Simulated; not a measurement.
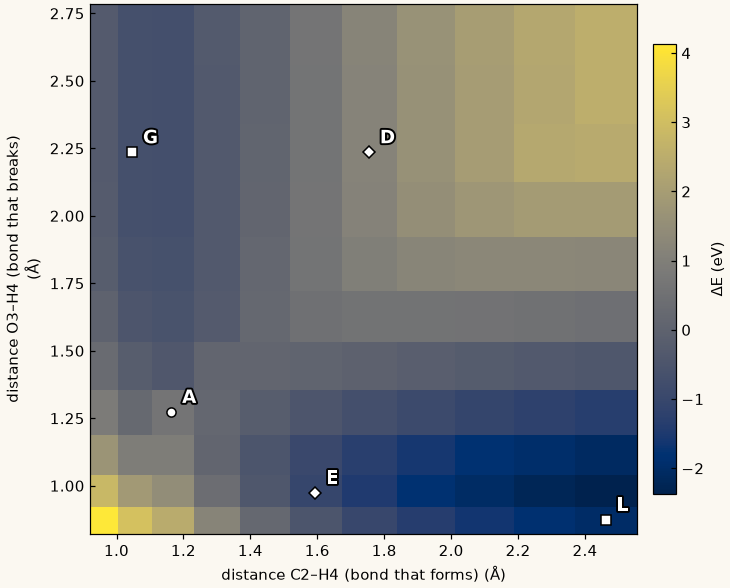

The reacting system CH4ClGaO (fragments CH₄ClGaO where the first distance is long, ClGaO + CH₄ where the second is long). Coordinates scanned: (1) distance C2–H4 (bond that forms); (2) distance O3–H4 (bond that breaks). Relaxed at each point: all other coordinates. Grid: 11 × 11 points. Points are written as (first, second). Energies: eV, counted from a guessed transition structure relaxed with its forming and breaking bonds held. Energies and slopes of some neighbouring points disagree (a jump in structure or state, or too coarse a mesh). The reference is spin-restricted, so regions where a bond is pulled apart into radicals lie too high. Computed with an electronic-structure code, RKS PBE-D4/def2-SVP.

The picture shows one coloured cell a grid point, lettered points.

**Rank the lettered points by energy, lowest first.**

L (−2.01 eV), E (−1.03 eV), G (−0.69 eV), A (0.63 eV), D (1.15 eV).

Run time: the run behind this (8 atoms in its input) took 30 min on one thread of Arm Neoverse V1. The host was shared, so the time is rough. The program was a development build.
